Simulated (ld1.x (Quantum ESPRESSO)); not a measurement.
# Te: generating and testing a TM potential

Aim: build the potential from the settings below, then test how well it stands in for the atom: other configurations, scattering, ghost states and the plane-wave cutoff that it needs.

Method: ld1.x (Quantum ESPRESSO) 7.5, PBE, scalar-relativistic.

### 1 The design

Typed settings, in words:

```json
{"element": "tellurium (Te, Z = 52)", "type": "norm-conserving Troullier–Martins (Kleinman–Bylander form)", "frozen core": "[Kr]", "valence charge": "16", "reference configuration": "4d10 5s2 5p3.5 (charge +0.5)", "partial waves": "5s (bound): rc 1.90 bohr; 5p (bound): rc 1.90 bohr; 4d (bound): rc 1.15 bohr", "local potential": "all-electron potential smoothed inside 1.75 bohr (lloc = -1)", "core correction": "a·sin(br)/r model core inside 0.95 bohr"}
```

An earlier all-electron run gives the scale for the radii.

All-electron outer shells of the reference configuration (PBE, scalar-relativistic, ld1.x):

```json
{"shell": "4s", "level (eV)": "-168.73", "outermost node (bohr)": "0.38", "outermost maximum (bohr)": "0.70"}
{"shell": "4p", "level (eV)": "-118.75", "outermost node (bohr)": "0.38", "outermost maximum (bohr)": "0.74"}
{"shell": "4d", "level (eV)": "-45.98", "outermost node (bohr)": "0.36", "outermost maximum (bohr)": "0.81"}
{"shell": "5s", "level (eV)": "-19.14", "outermost node (bohr)": "0.91", "outermost maximum (bohr)": "1.80"}
{"shell": "5p", "level (eV)": "-9.69", "outermost node (bohr)": "1.00", "outermost maximum (bohr)": "2.14"}
```

### 2 The generation run

File Te.in:

```
 &input
   title='Te', zed=52., rel=1, dft='PBE', iswitch=3,
   config='[Kr] 4d10 5s2 5p3.5',
   nld=3, rlderiv=2.05, eminld=-5.0, emaxld=5.0, deld=0.02
 /
 &inputp
   pseudotype=2, tm=.true., lloc=-1, rcloc=1.75,
   nlcc=.true., rcore=0.95,
   file_pseudopw='Te.UPF', file_wfcaegen='ae.wfc', file_wfcncgen='nc.wfc', file_beta='beta', file_chi='chi'
 /
3
5S  1  0   2.00   0.00  1.90  1.90  0.0
5P  2  1   3.50   0.00  1.90  1.90  0.0
4D  3  2  10.00   0.00  1.15  1.15  0.0
 &test
   configts(1)='4d10 5s2 5p3.5'
 /
```

On the command line:

```bash
ld1.x < Te.in > Te.out
```

What the program wrote to Te.out (without the banner and most projector matrices):

```text
     Program LD1 v.7.5
     --------------------------- All-electron run ----------------------------

     Te
     scalar relativistic calculation

     atomic number is 52.00
     dft =PBE   lsd =0 sic =0 latt =0  beta=0.20 tr2=1.0E-14
     Exchange-correlation= PBE
                           (   1   4   3   4   0   0   0)
     mesh =1245 r(mesh) =  99.36066 a.u. xmin = -7.00 dx = 0.01250
     1 Ry =  13.60569312 eV, c = 137.03599908

     n l     nl                  e(Ry)          e(Ha)          e(eV)
     1 0     1S 1( 2.00)     -2325.0328     -1162.5164    -31633.6830
     2 0     2S 1( 2.00)      -356.8142      -178.4071     -4854.7041
     2 1     2P 1( 6.00)      -320.3333      -160.1666     -4358.3565
     3 0     3S 1( 2.00)       -71.2638       -35.6319      -969.5927
     3 1     3P 1( 6.00)       -59.4065       -29.7033      -808.2669
     4 0     4S 1( 2.00)       -12.4013        -6.2006      -168.7278
     4 1     4P 1( 6.00)        -8.7278        -4.3639      -118.7479
     3 2     3D 1(10.00)       -41.4832       -20.7416      -564.4081
     4 2     4D 1(10.00)        -3.3796        -1.6898       -45.9822
     5 0     5S 1( 2.00)        -1.4066        -0.7033       -19.1379
     5 1     5P 1( 3.50)        -0.7121        -0.3560        -9.6880

     final scf error:  2.7E-15 reached in  25 iterations

     Etot =  -13588.683276 Ry,   -6794.341638 Ha, -184883.454599 eV

     Ekin =   14237.877067 Ry,    7118.938533 Ha,  193716.186096 eV
     Encl =  -32855.772411 Ry,  -16427.886206 Ha, -447025.556744 eV
     Eh   =    5379.998998 Ry,    2689.999499 Ha,   73198.615369 eV
     Exc  =    -350.786930 Ry,    -175.393465 Ha,   -4772.699319 eV

     normalization and overlap integrals

     s(1S/1S) =  1.000000  <r> =   0.0278  <r2> =    0.0010  r(max) =   0.0178
     s(2S/2S) =  1.000000  <r> =   0.1198  <r2> =    0.0169  r(max) =   0.1014
     s(2P/2P) =  1.000000  <r> =   0.1048  <r2> =    0.0134  r(max) =   0.0810
     s(3S/3S) =  1.000000  <r> =   0.3221  <r2> =    0.1186  r(max) =   0.2934
     s(3P/3P) =  1.000000  <r> =   0.3202  <r2> =    0.1189  r(max) =   0.2861
     s(4S/4S) =  1.000000  <r> =   0.7646  <r2> =    0.6607  r(max) =   0.7038
     s(4P/4P) =  1.000000  <r> =   0.8210  <r2> =    0.7687  r(max) =   0.7399
     s(3D/3D) =  1.000000  <r> =   0.2968  <r2> =    0.1043  r(max) =   0.2372
     s(4D/4D) =  1.000000  <r> =   0.9713  <r2> =    1.1091  r(max) =   0.8076
     s(5S/5S) =  1.000000  <r> =   2.0594  <r2> =    4.8042  r(max) =   1.7972
     s(5P/5P) =  1.000000  <r> =   2.5684  <r2> =    7.5796  r(max) =   2.1410

     ------------------------ End of All-electron run ------------------------

     --------------------- Generating NC pseudopotential ---------------------

      Generating local potential from pseudized AE potential:
      Matching radius rcloc =   1.7500

      Local pseudo, rcloc= 1.731 Estimated cut-off energy=     8.16 Ry

      Computing core charge for nlcc:

       r > 0.95 : true rho core
       r < 0.95 : rho core = a sin(br)/r    a=  17.28  b=   2.69

      Integrated core pseudo-charge :   8.62

      Wfc   5S  rcut= 1.913  Using Troullier-Martins method

      Wfc   5P  rcut= 1.913  Using Troullier-Martins method

      Wfc   4D  rcut= 1.160  Using Troullier-Martins method

     ------------------- End of pseudopotential generation -------------------

     [... the all-electron block is printed once more ...]


     Computing logarithmic derivative in   2.04936
     Computing logarithmic derivative in   2.04936
     Computing the partial wave expansion
     R is outside the sphere for l=    0 j= 0.00
     R is outside the sphere for l=    1 j= 0.00
     R is outside the sphere for l=    2 j= 0.00

     ---------------------- Testing the pseudopotential ----------------------

     Te
     scalar relativistic calculation

     atomic number is 52.00   valence charge is 16.00
     dft =PBE   lsd =0 sic =0 latt =0  beta=0.20 tr2=1.0E-14
     mesh =1245 r(mesh) =  99.36066 xmin = -7.00 dx = 0.01250

     n l     nl             e AE (Ry)        e PS (Ry)    De AE-PS (Ry)
     3 2     4D   1(10.00)       -3.37963       -3.37967        0.00004
     1 0     5S   1( 2.00)       -1.40661       -1.40661        0.00001
     2 1     5P   1( 3.50)       -0.71205       -0.71205       -0.00000

     eps = 1.7E-15  iter =  6

     Etot =  -13588.683276 Ry,   -6794.341638 Ha, -184883.454599 eV
     Etotps =  -206.421119 Ry,    -103.210559 Ha,   -2808.502397 eV

     Ekin =     129.099416 Ry,      64.549708 Ha,    1756.487031 eV
     Encl =    -388.289559 Ry,    -194.144780 Ha,   -5282.948587 eV
     Ehrt =     155.149177 Ry,      77.574589 Ha,    2110.912095 eV
     Ecxc =     -42.153306 Ry,     -21.076653 Ha,    -573.524944 eV
     (Ecc =     -15.721206 Ry,      -7.860603 Ha,    -213.897908 eV)
     Epseu=     -60.226847 Ry,     -30.113423 Ha,    -819.427992 eV

     ---------------------- End of pseudopotential test ----------------------
```

Run time: 1.8 s. Hardware: 1 thread of Neoverse-V1, shared host. This counts the later configuration tests of the new file too.

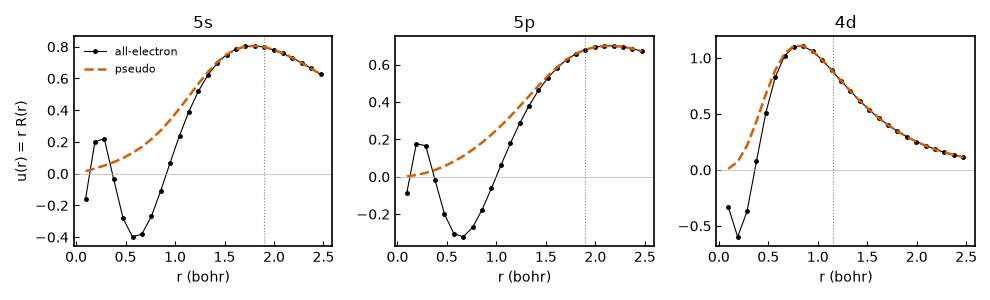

Bound waves of the atom and their pseudo partners (5s, 5p, 4d), with the matching radii dotted. The curves join 26 sampled radii, too few to resolve the innermost nodes.

### 3 Configuration tests

File Te.test.in:

```
 &input
   title='Te', zed=52., rel=1, dft='PBE', iswitch=2,
   config='[Kr] 4d10 5s2 5p3.5'
 /
 &test
   file_pseudo='Te.UPF', nconf=8,
   configts(1)='4d10 5s2 5p3.5',
   configts(2)='4d10 5s2 5p4',
   configts(3)='4d10 5s2 5p3',
   configts(4)='4d10 5s2 5p2',
   configts(5)='4d10 5s2 5p1',
   configts(6)='4d10 5s2 5p0',
   configts(7)='4d10 5s1 5p4',
   configts(8)='4d10 5s1 5p5'
 /
```

On the command line:

```bash
ld1.x < Te.test.in > Te.test.out
```

Te.test.out, the pseudopotential blocks, each with the warnings that came before it:

```text
     ---------------------- Testing the pseudopotential ----------------------

     Te
     scalar relativistic calculation

     atomic number is 52.00   valence charge is 16.00
     dft =PBE   lsd =0 sic =0 latt =0  beta=0.20 tr2=1.0E-14
     mesh =1245 r(mesh) =  99.36066 xmin = -7.00 dx = 0.01250

     n l     nl             e AE (Ry)        e PS (Ry)    De AE-PS (Ry)
     3 2     4D   1(10.00)       -3.37963       -3.37967        0.00004
     1 0     5S   1( 2.00)       -1.40661       -1.40661        0.00001
     2 1     5P   1( 3.50)       -0.71205       -0.71205       -0.00000

     eps = 4.1E-16  iter =  6

     Etot =  -13588.683276 Ry,   -6794.341638 Ha, -184883.454598 eV
     Etotps =  -206.421118 Ry,    -103.210559 Ha,   -2808.502392 eV

     Ekin =     129.099415 Ry,      64.549708 Ha,    1756.487024 eV
     Encl =    -388.289559 Ry,    -194.144780 Ha,   -5282.948584 eV
     Ehrt =     155.149177 Ry,      77.574589 Ha,    2110.912094 eV
     Ecxc =     -42.153306 Ry,     -21.076653 Ha,    -573.524943 eV
     (Ecc =     -15.721206 Ry,      -7.860603 Ha,    -213.897908 eV)
     Epseu=     -60.226846 Ry,     -30.113423 Ha,    -819.427983 eV

     ---------------------- End of pseudopotential test ----------------------

     ---------------------- Testing the pseudopotential ----------------------

     Te
     [...]
     n l     nl             e AE (Ry)        e PS (Ry)    De AE-PS (Ry)
     3 2     4D   1(10.00)       -3.06146       -3.06288        0.00142
     1 0     5S   1( 2.00)       -1.11044       -1.11067        0.00023
     2 1     5P   1( 4.00)       -0.43754       -0.43770        0.00016

     eps = 8.3E-15  iter = 11

     Etot =  -13588.969734 Ry,   -6794.484867 Ha, -184887.352059 eV
     Etotps =  -206.707691 Ry,    -103.353845 Ha,   -2812.401408 eV
     dEtot_ae =      -0.286458 Ry
     dEtot_ps =      -0.286572 Ry,   Delta E=       0.000114 Ry

     [...]
     ---------------------- End of pseudopotential test ----------------------

     ---------------------- Testing the pseudopotential ----------------------

     Te
     [...]
     n l     nl             e AE (Ry)        e PS (Ry)    De AE-PS (Ry)
     3 2     4D   1(10.00)       -3.72467       -3.72297       -0.00171
     1 0     5S   1( 2.00)       -1.72300       -1.72273       -0.00027
     2 1     5P   1( 3.00)       -1.00564       -1.00550       -0.00015

     eps = 5.5E-15  iter =  9

     Etot =  -13588.254684 Ry,   -6794.127342 Ha, -184877.623306 eV
     Etotps =  -205.992458 Ry,    -102.996229 Ha,   -2802.670174 eV
     dEtot_ae =       0.428592 Ry
     dEtot_ps =       0.428660 Ry,   Delta E=      -0.000068 Ry

     [...]
     ---------------------- End of pseudopotential test ----------------------

     ---------------------- Testing the pseudopotential ----------------------

     Te
     [...]
     n l     nl             e AE (Ry)        e PS (Ry)    De AE-PS (Ry)
     3 2     4D   1(10.00)       -4.48250       -4.47662       -0.00588  !
     1 0     5S   1( 2.00)       -2.40445       -2.40364       -0.00080
     2 1     5P   1( 2.00)       -1.63930       -1.63930       -0.00000

     eps = 7.7E-15  iter =  8

     Etot =  -13586.937253 Ry,   -6793.468626 Ha, -184859.698745 eV
     Etotps =  -204.674839 Ry,    -102.337419 Ha,   -2784.743044 eV
     dEtot_ae =       1.746023 Ry
     dEtot_ps =       1.746280 Ry,   Delta E=      -0.000257 Ry

     [...]
     ---------------------- End of pseudopotential test ----------------------

     BEWARE! Errors in PS-KS equations
     Warning: n=1, l=0 expected 0 nodes, found 1
     Warning: n=2, l=1 expected 0 nodes, found 1
     Warning: n=3, l=2 expected 0 nodes, found 1
     ---------------------- Testing the pseudopotential ----------------------

     Te
     [...]
     n l     nl             e AE (Ry)        e PS (Ry)    De AE-PS (Ry)
     3 2     4D   1(10.00)       -5.31680       -8.31759        3.00079  !
     1 0     5S   1( 2.00)       -3.13782       -3.51432        0.37650  !
     2 1     5P   1( 1.00)       -2.32305       -2.61622        0.29318  !

     eps = 5.5E-15  iter = 33

     Etot =  -13584.960316 Ry,   -6792.480158 Ha, -184832.801151 eV
     Etotps =  -200.084251 Ry,    -100.042126 Ha,   -2722.284922 eV
     dEtot_ae =       3.722960 Ry
     dEtot_ps =       6.336867 Ry,   Delta E=      -2.613907 Ry

     [...]
     ---------------------- End of pseudopotential test ----------------------

     BEWARE! Errors in PS-KS equations
     ---------------------- Testing the pseudopotential ----------------------

     Te
     [...]
     n l     nl             e AE (Ry)        e PS (Ry)    De AE-PS (Ry)
     3 2     4D   1(10.00)       -6.21646       -6.05205       -0.16442  !
     1 0     5S   1( 2.00)       -3.91293       -4.10830        0.19537  !
     2 1     5P   1( 0.00)       -3.04765       -3.04765        0.00000

     eps = 8.3E-15  iter = 32

     Etot =  -13582.278844 Ry,   -6791.139422 Ha, -184796.317860 eV
     Etotps =   -84.458286 Ry,     -42.229143 Ha,   -1149.113520 eV
     dEtot_ae =       6.404432 Ry
     dEtot_ps =     121.962833 Ry,   Delta E=    -115.558400 Ry

     [...]
     ---------------------- End of pseudopotential test ----------------------

     ---------------------- Testing the pseudopotential ----------------------

     Te
     [...]
     n l     nl             e AE (Ry)        e PS (Ry)    De AE-PS (Ry)
     3 2     4D   1(10.00)       -3.82493       -3.82249       -0.00245
     1 0     5S   1( 1.00)       -1.78038       -1.77931       -0.00107
     2 1     5P   1( 4.00)       -1.05093       -1.05013       -0.00080

     eps = 1.5E-15  iter =  9

     Etot =  -13587.531278 Ry,   -6793.765639 Ha, -184867.780870 eV
     Etotps =  -205.269143 Ry,    -102.634571 Ha,   -2792.828965 eV
     dEtot_ae =       1.151998 Ry
     dEtot_ps =       1.151976 Ry,   Delta E=       0.000022 Ry

     [...]
     ---------------------- End of pseudopotential test ----------------------

     ---------------------- Testing the pseudopotential ----------------------

     Te
     [...]
     n l     nl             e AE (Ry)        e PS (Ry)    De AE-PS (Ry)
     3 2     4D   1(10.00)       -3.16026       -3.16370        0.00344
     1 0     5S   1( 1.00)       -1.16552       -1.16579        0.00027
     2 1     5P   1( 5.00)       -0.47804       -0.47790       -0.00014

     eps = 9.7E-15  iter =  9

     Etot =  -13588.289507 Ry,   -6794.144754 Ha, -184878.097105 eV
     Etotps =  -206.027107 Ry,    -103.013553 Ha,   -2803.141591 eV
     dEtot_ae =       0.393768 Ry
     dEtot_ps =       0.394012 Ry,   Delta E=      -0.000243 Ry

     [...]
     ---------------------- End of pseudopotential test ----------------------
```

2 tests gave no usable energy difference (4d10 5s2 5p1; 4d10 5s2 5p0).

Energies count from the reference configuration 4d10 5s2 5p3.5; the error is all-electron less pseudo.

```tsv
valence configuration	charge	ΔE all-electron (eV)	error AE − PS (meV)
4d10 5s2 5p4	0	-3.897	+1.6
4d10 5s2 5p3	+1	5.831	-0.9
4d10 5s2 5p2	+2	23.756	-3.5
4d10 5s1 5p4	+1	15.674	+0.3
4d10 5s1 5p5	0	5.357	-3.3
```

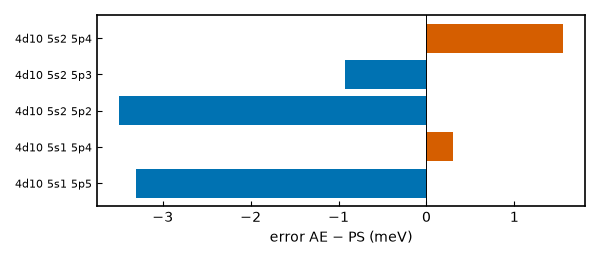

Error of the potential in each test configuration.

### 4 Scattering by logarithmic derivatives

Taken from the files of the generation run. The phase is arctan(r·u′/u) with u = r·R, unwrapped, with energies in Ry. A pole is an energy at which the radial function vanishes at the test radius. The pseudo phase is shifted by a multiple of π to meet the all-electron one at the reference energy. Levels narrower than the energy grid can be missing from the poles. The last column is the largest difference on the grid between −1 and +1 Ry.

| channel | radius (bohr) | reference (Ry) | poles AE | poles PS | window around the reference with phases within 0.05 rad (Ry) | largest difference near zero (rad) |
| --- | --- | --- | --- | --- | --- | --- |
| s | 2.05 | -1.41 | 1.83 | -2.06, 1.93 | above -1.8 | 0.008 |
| p | 2.05 | -0.71 | 3.72 | 1.95 | below 0.7 | 0.060 |
| d | 2.05 | -3.38 | -3.18 | -3.18 | below 0.8 | 0.068 |

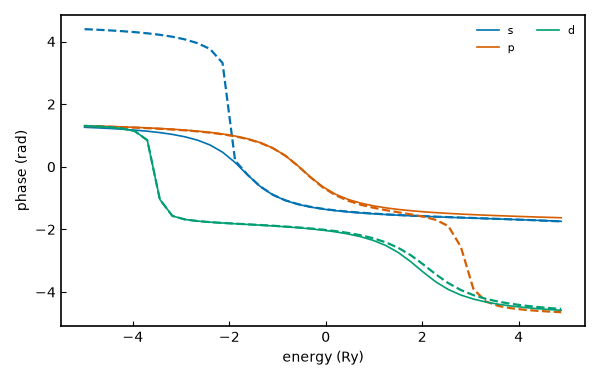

All-electron (solid) and pseudo (dashed) phases against energy.

### 5 Plane-wave convergence, by spherical Bessel functions

This step uses the generator's waves and projectors in a separate script. Basis: spherical Bessel functions vanishing at 20 bohr, q² up to the cutoff; potential fixed at the reference.

All-electron valence levels (Ry): 5s -1.4066, 5p -0.7120, 4d -3.3796. The lowest levels of each channel (Ry) by cutoff; the last column sums, over occupied levels, occupation times the distance from the level at 400 Ry. A positive value at high cutoff is not a bound level.

```
cutoff (Ry)     s #1     s #2     p #1     d #1    f #1  Σ f·Δε (mRy)
          8  -1.3686  -0.1958  -0.7002  -0.3551  0.0339       30363.7
         21  -1.5050  -1.3649  -0.7112  -1.3009  0.0338       20874.8
         45  -2.0748  -1.4063  -0.7120  -2.8233  0.0338        5565.0
         70  -2.0760  -1.4067  -0.7121  -3.3169  0.0338         627.6
        110  -2.0761  -1.4067  -0.7121  -3.3788  0.0338           8.4
        120  -2.0761  -1.4067  -0.7121  -3.3794  0.0338           3.2
        180  -2.0761  -1.4067  -0.7121  -3.3796  0.0338           0.9
        230  -2.0761  -1.4067  -0.7121  -3.3797  0.0338           0.0
        400  -2.0761  -1.4067  -0.7121  -3.3797  0.0338           0.0
```

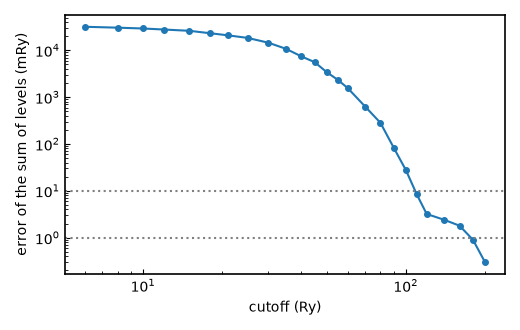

Occupation-weighted error of the valence levels against the cutoff; the dotted lines mark 10 and 1 mRy.

The sum stays within 10 mRy from 110 Ry and within 1 mRy from 180 Ry. The sum leaves out empty levels, which can need more. Ghost test: ghost state, bound below the all-electron valence or empty levels of the same l: s at -28.2 eV.

### 6 Outcome

| quantity | value |
| --- | --- |
| cutoffs for 10 and 1 mRy, occupied levels | 110 Ry and 180 Ry |
| bound ghosts | s at -28.25 eV |
| largest test error (AE − PS) | -3.5 meV, for 4d10 5s2 5p2 (2 tests unsolved) |
| largest phase difference near zero energy, channels read | 0.068 rad |

It has a bound ghost (s), a state that the atom doesn't have, and that rules the file out. The worst unpolarised test, 4d10 5s2 5p2, is off by 3.5 meV on 23.8 eV; by total energies transferability rates as very good where solved. Atomic tests can pass in spite of a ghost, since they solve only for the levels asked. Of the tests 2 gave no usable energy difference, which is a warning in itself. By its cutoff, 110 Ry for the looser tolerance, it is hard. The slowest occupied level is 4d: taken alone it needs 110 Ry to come within 1 mRy, against 35 Ry for 5s. Near zero energy the largest phase difference among the channels read is 0.07 rad, in the d channel. In the p channel the atom's pole at 3.72 Ry sits lower, at 1.95 Ry, in the pseudo curve. The pseudo curves have a pole with no partner nearby in the atom's: s at -2.06 Ry. All of this concerns the isolated atom, not yet a solid.
